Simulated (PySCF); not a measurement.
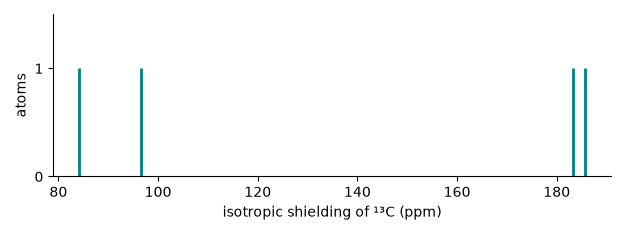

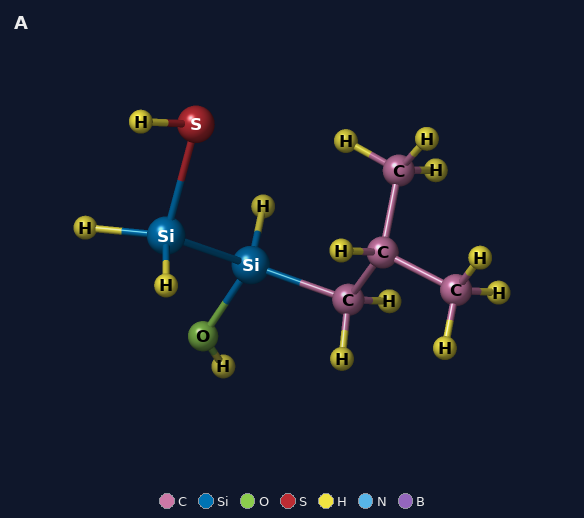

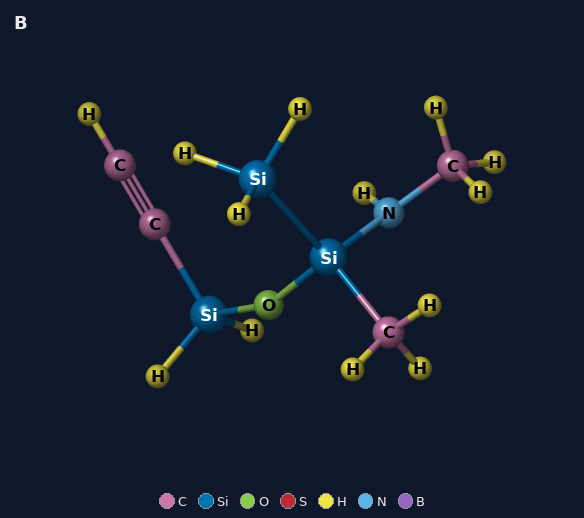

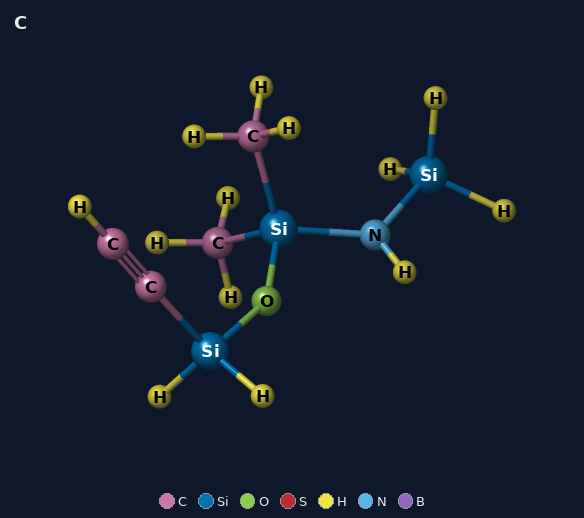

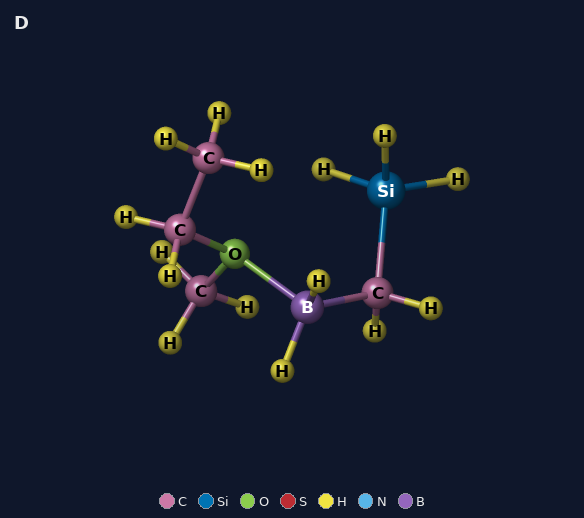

The sticks are computed shieldings of one of the molecules, for one fixed geometry (GFN2-xTB) with near-equal lines merged to their mean. Low shielding means a high chemical shift. Method: GIAO PBE0/pcSseg-1 NMR shielding, non-relativistic, gas phase (PySCF 2.14.0).

Question: Which molecule gives this pattern?

Answer: C, `C#C[SiH2]O[Si](C)(C)N[SiH3]`. Its 4 C atoms give lines at 84.0, 96.5, 183.3, 185.8 ppm.

The geometry is semi-empirical. Around B, Si such bond lengths and angles can be off by a tenth of an ångström or more and by several degrees, and values that hang on the shape move with them.

Timing: 4 timed runs behind this (PBE0/pcSseg-1 NMR shielding; inputs of 22 atoms) took 70 s to 2.2 min of wall time each, on one thread of Arm Neoverse N1. The hosts were shared, so the times are rough.
